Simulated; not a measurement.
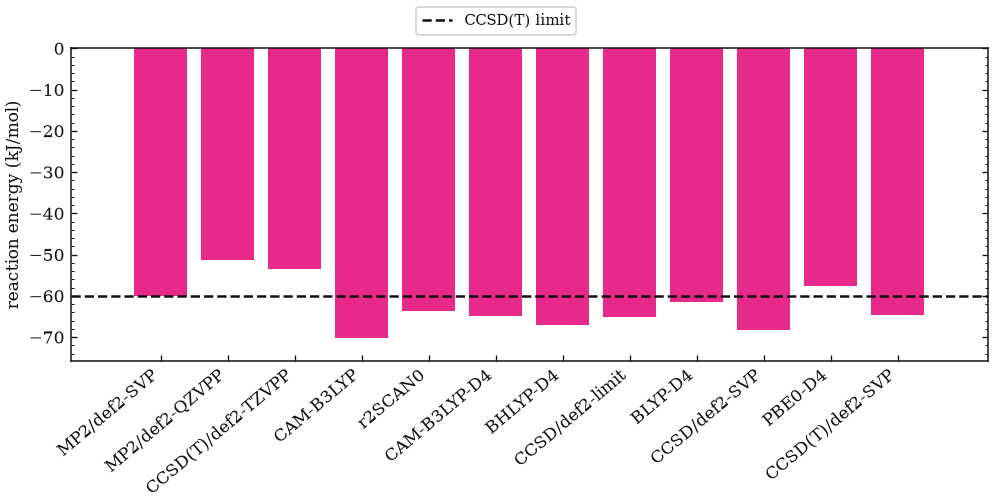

Electronic reaction energy of C₂H₆BrNZn (C[N](C)[Zn][Br]) + HF (F) → ZnBrF ([F][Zn][Br]) + C₂H₇N (CNC) (SMILES in brackets) at several levels (functionals in def2-TZVPP unless a basis is named), isolated molecules at PBE0-D4 triple-zeta geometries, minima by their frequencies, no zero-point or thermal terms. The line is frozen-core CCSD(T) at the basis limit (MP2 extrapolated from triple and quadruple zeta, plus CCSD(T) less MP2 in a smaller set). Choice of cores on heavy atoms: Zn/Cu 3s3p. No dispersion term is added to CAM-B3LYP and r2SCAN0. The distance of MP2/def2-SVP, MP2/def2-QZVPP, CCSD(T)/def2-TZVPP, CCSD/def2-SVP and CCSD(T)/def2-SVP to the limit includes basis error. The limit lies 6.5 kJ/mol from CCSD(T)/def2-TZVPP, so the line itself is uncertain by a part of that.

Question: What range do the values span, the line included?

Answer: From −70.2 kJ/mol (CAM-B3LYP) to −51.4 kJ/mol (MP2/def2-QZVPP).

Question: What do zero-point energy and temperature add?

Answer: Zero-point change 10.2 kJ/mol; at 298.15 K and 1 bar the CCSD(T) limit plus thermal terms gives an enthalpy of reaction of −54.0 and a free energy of −54.2 kJ/mol (harmonic PBE0-D4 modes, ideal gas).

Note: no scalar relativity up to krypton; outer-core shells are correlated without core-valence functions, which makes the correlated values less sure; one conformer of each flexible molecule.
